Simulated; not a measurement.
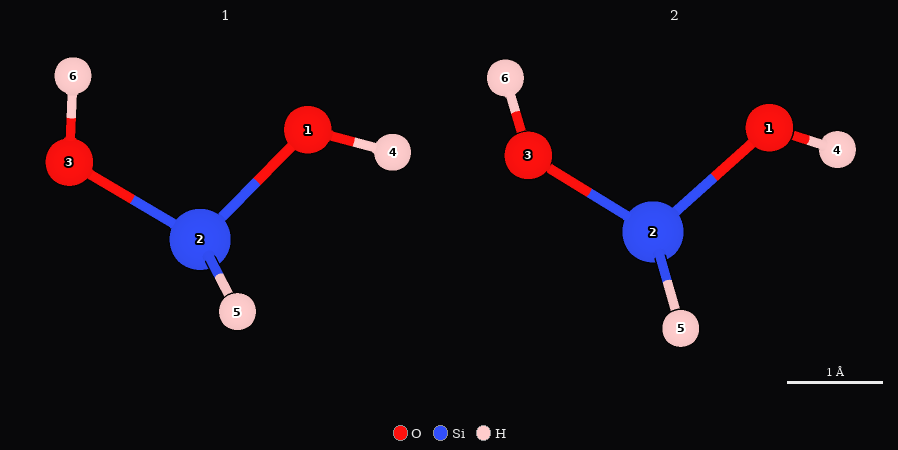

Two geometries of SiH3O2 (multiplicity 2), drawn at one scale. One is the start of a relaxation, the other its converged end. A ball-and-stick model, seen at a tilt.

Theory: UKS PBE0-D4/def2-TZVP. Set-up: force threshold 0.005 eV/Å; at most 200 steps.

Which of the two is the end point?

Structure 2 is the relaxed one. H6 moves most after the best rigid fit: 0.42 Å. Largest moves by element: H 0.42 Å, O 0.39 Å, Si 0.10 Å. Near-neighbour distances that change, for instance: Si2–H5 1.459 → 1.496 Å, Si2–O3 1.618 → 1.641 Å, O1–H4 0.950 → 0.959 Å, O1–Si2 1.646 → 1.652 Å. Bond angles that change, for instance: O3–Si2–H5 111.5° → 104.2°, Si2–O1–H4 121.0° → 117.1°, O1–Si2–H5 109.3° → 112.0°. Among other motions, groups turn about Si2–O3 by about 75°, O1–Si2 by about 20°. Over 14 accepted moves (18 points after the start) the energy falls by 7.71 kJ/mol. The largest force component goes from 0.78 to 0.0038 eV/Å. The line search rejected the trial steps at points 4, 6, 10, 15 of the run, counted from 0.

Timing: the PBE0-D4/def2-TZVP relaxation behind this (6 atoms in its input) took 39 s on 2 threads of Intel Xeon Platinum 8375C. Command: `dft run in.yaml --threads 2 --pin off --events-out ev --progress --plain --max-ram 4352MiB`. The host was shared with other jobs. The program was a development build.
